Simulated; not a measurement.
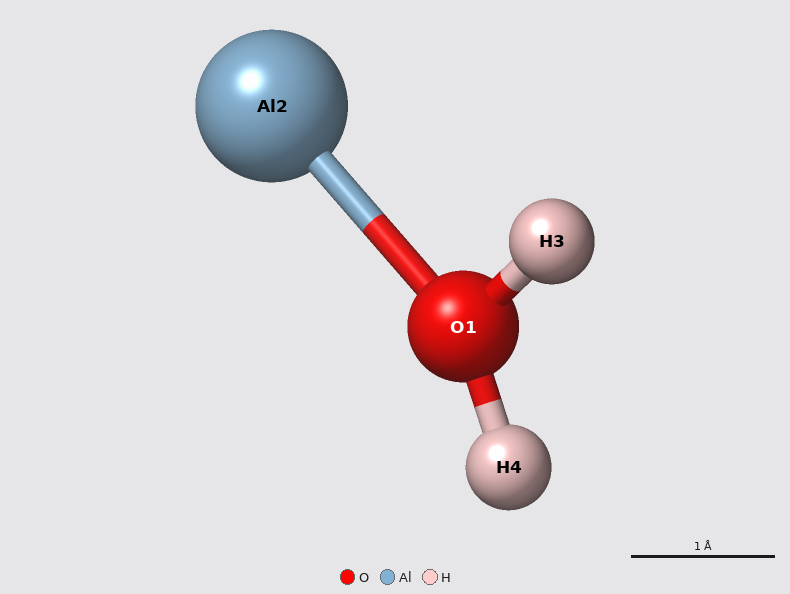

The view is orthographic, and the bar gives the scale. The species has charge −1 and is a spin singlet. Computed geometry: PBE-D4/def2-SVPD optimisation. No frequency run is at hand to confirm it as a minimum.

Give an XYZ file in the frame of the picture: x to the right, y up, z towards the viewer, origin at the mean of the atomic positions.

```xyz
4
AlH2O
O    0.10  -0.29   0.01
Al  -1.24   1.26  -0.55
H    0.72   0.31   0.52
H    0.42  -1.28   0.03
```

The calculation behind this (4 atoms in its input) took 11 s (wall time) on 2 threads of Arm Neoverse V1. The host was shared, so the time is rough. The program was a development build.
